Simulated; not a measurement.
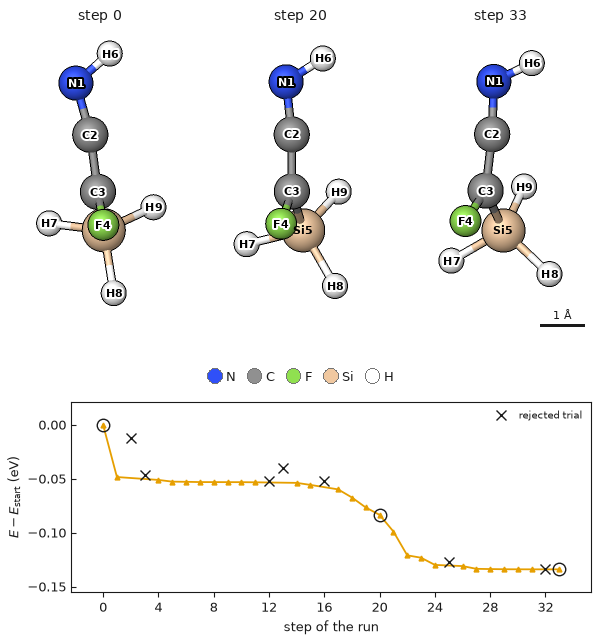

Frames of a relaxation of C2H4FNSi, marked on the history of the run. A ball-and-stick model, seen from a free direction.

The start comes from PBE-D4/def2-SVP.

These are results of RKS PBE0-D4/def2-TZVP, not measurements. (force threshold 0.005 eV/Å; at most 150 steps)

Describe the path.

Over 26 accepted moves (33 points after the start) the energy falls by 0.134 eV. Largest force component: 1.1 eV/Å at the start, 0.004 eV/Å at the end. The line search rejected the trial steps at points 2, 3, 12, 13, 16, 25, 32 of the run, counted from 0. H8 moves most after the best rigid fit: 0.94 Å. Largest moves by element: H 0.94 Å, F 0.89 Å, N 0.42 Å, C 0.30 Å, Si 0.02 Å. Among the contacts that change: C3–Si5 1.889 → 1.859 Å, Si5–H9 1.506 → 1.483 Å, C2–C3 1.335 → 1.315 Å, Si5–H7 1.504 → 1.485 Å. Among the angles between lasting bonds that change: C3–Si5–H9 111.6° → 106.4°, C3–Si5–H8 106.2° → 110.4°, H7–Si5–H9 108.0° → 110.6°. Among other motions, groups turn about C3–Si5 by about 60°. The run took 2.6 min on 2 threads of Arm Neoverse V1, with other jobs on the host. From step 0 to 20: F and H atoms move most (0.52 Å), energy −0.083 eV. From step 20 to 33: H atoms move most (0.42 Å), energy −0.051 eV.
